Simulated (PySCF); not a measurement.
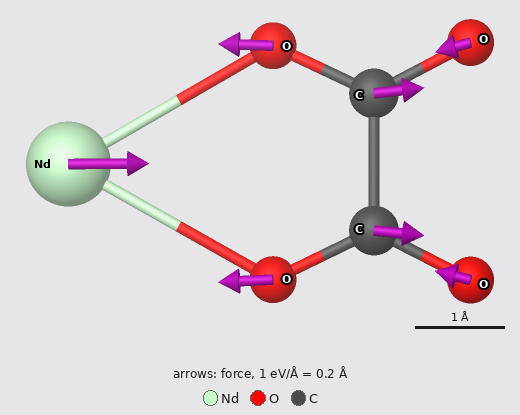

Starting geometry of NdC2O4 with the computed forces as purple arrows. The picture is a ball-and-stick view, seen face on.

Method: PySCF, RKS PBE0, Nd lcecp-0-SVP with ECP50, O def2-SVP, C def2-SVP; non-relativistic Hamiltonian with scalar-relativistic core potentials; density fitting. Set-up: symmetry kept (C2v).

**What follows when this structure is relaxed?**

It isn't relaxed: the largest force vector, on the Nd atom, is 4.61 eV/Å. The final displacements follow the starting forces only in part (cosine between the two patterns 0.70). The largest move after the best rigid fit is that of the Nd atom, 0.43 Å. By element the largest moves are Nd 0.43 Å, O 0.11 Å, C 0.03 Å. Near-neighbour distances that change, for instance: Nd–O 2.683 → 2.234 Å, C–Nd 3.566 → 3.127 Å, C–O 1.275 → 1.319 Å, C–O 1.239 → 1.201 Å. Bond angles that change, for instance: O–Nd–O 59.4° → 71.6°, Nd–O–C 124.7° → 121.1°, C–C–O 117.4° → 120.8°. The energy falls by 40.8 kcal/mol in 7 geometry steps. The largest force component goes from 4.6 to 0.005 eV/Å. The run took 38 s on 2 threads of Arm Neoverse V2, with other jobs on the host, peak memory 0.9 GiB.
